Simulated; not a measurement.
# Single-point calculation of C$_{2}$H$_{7}$Si$_{2}$ (charge +1)

System: C$_{2}$H$_{7}$Si$_{2}$, charge +1, multiplicity 2.
Method: UKS r2SCANh-d3bj/def2-SVPD.

The geometry comes from this level: PBE0-D4/def2-TZVP.

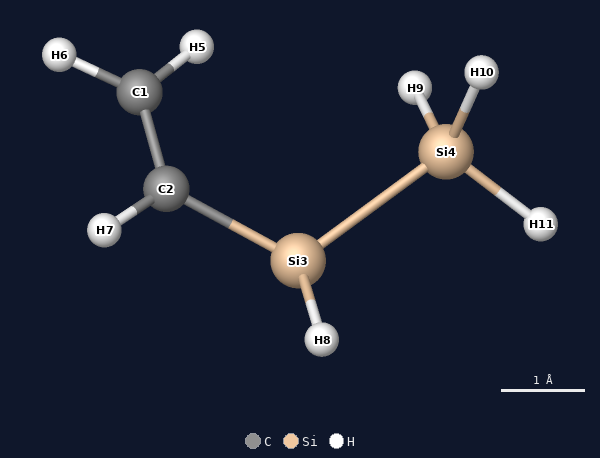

Fig. 1: The structure (ball-and-stick view, seen at a tilt; atoms are numbered from 1 in the order of the input).

### What the run reported

| quantity | value |
| --- | --- |
| outcome | refused by the program |
| hardware | 4 threads of Intel Xeon, 54 GiB of memory available, shared host |

### What went wrong

A setting was made wrong on purpose: the charge and multiplicity don't fit the number of electrons. The program refused the input: “a molecule whose nuclei and cores have a total charge of 47 cannot have a net charge of 1 together with 1 unpaired electrons”

### The input
```yaml
crystal:
  periodic: [false, false, false]
  atoms:
    - {symbol: C, position_ang: [-0.681128, 1.826032, 0.314530]}
    - {symbol: C, position_ang: [0.052280, 1.086880, 1.156856]}
    - {symbol: Si, position_ang: [0.354577, -0.718239, 0.976855]}
    - {symbol: Si, position_ang: [0.125884, -1.587596, -1.165817]}
    - {symbol: H, position_ang: [-1.128900, 1.404061, -0.580851]}
    - {symbol: H, position_ang: [-0.862375, 2.882546, 0.486663]}
    - {symbol: H, position_ang: [0.459636, 1.575639, 2.040982]}
    - {symbol: H, position_ang: [1.575445, -1.151300, 1.709861]}
    - {symbol: H, position_ang: [-1.208516, -1.213207, -1.707875]}
    - {symbol: H, position_ang: [1.164499, -1.091477, -2.112283]}
    - {symbol: H, position_ang: [0.213999, -3.070239, -1.098521]}
basis:
  gaussian: {orbitals: def2-SVPD}
total_charge: 1
magnetization: {spin_polarized: true, initial_magnetization: 1}
hamiltonian: {xc: {name: r2SCANh}, dispersion: d3bj}
output: {forces: true}
```

Run as:
```bash
dft run in.yaml --threads 4 --pin off --events-out ev --progress --plain --max-ram 10444MiB
```

### What the program printed
```
Error: a molecule whose nuclei and cores have a total charge of 47 cannot have a net charge of 1 together with 1 unpaired electrons
```

Timing: the run behind this (11 atoms in its input) lasted 0.05 s of wall time on 4 threads of Intel Xeon 6975P-C. The machine was shared, and the program was a development build.
